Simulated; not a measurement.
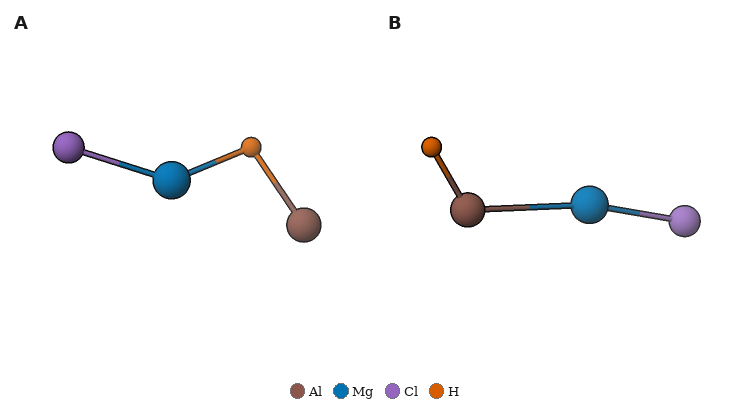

2 stationary structures of one formula. Charge 0, doublet. Geometries: PBE0-D4/def2-TZVP. Electronic energies: B3LYP-D4/def2-TZVPP, without zero-point energy. No frequency run is at hand to confirm each as a minimum.

Which is lowest in energy, and by how much?

B is lowest; A lies 0.104 eV above it.

Give E(B) − E(A) in eV at these levels too: PBE0-D4/def2-TZVP; r2SCAN-D4/def2-TZVPP; PBE0-D4/def2-TZVPP; B3LYP-D4/def2-TZVPP; UHF-CCSD(T) (frozen core)/def2-TZVPP; ωB97M-V/def2-TZVPP; PBE-D4/def2-TZVPP.

```json
{"level": "PBE0-D4/def2-TZVP", "E(B) − E(A) (eV)": "−0.148"}
{"level": "r2SCAN-D4/def2-TZVPP", "E(B) − E(A) (eV)": "−0.134"}
{"level": "PBE0-D4/def2-TZVPP", "E(B) − E(A) (eV)": "−0.145"}
{"level": "B3LYP-D4/def2-TZVPP", "E(B) − E(A) (eV)": "−0.104"}
{"level": "UHF-CCSD(T) (frozen core)/def2-TZVPP", "E(B) − E(A) (eV)": "−0.133"}
{"level": "ωB97M-V/def2-TZVPP", "E(B) − E(A) (eV)": "−0.092"}
{"level": "PBE-D4/def2-TZVPP", "E(B) − E(A) (eV)": "−0.098"}
```

Cost: 14 timed runs behind this (inputs of 4 atoms) took 2 to 19 s of wall time each (median 4.2 s), on 2 threads of Intel Xeon 6975P-C. Of these: B3LYP-D4/def2-TZVPP (2 runs), 2 to 2.5 s each; CCSD(T)/def2-TZVPP (2 runs), 19 s each. This isn't a like-for-like benchmark. The hosts were shared, so the times are rough. The program was a development build.
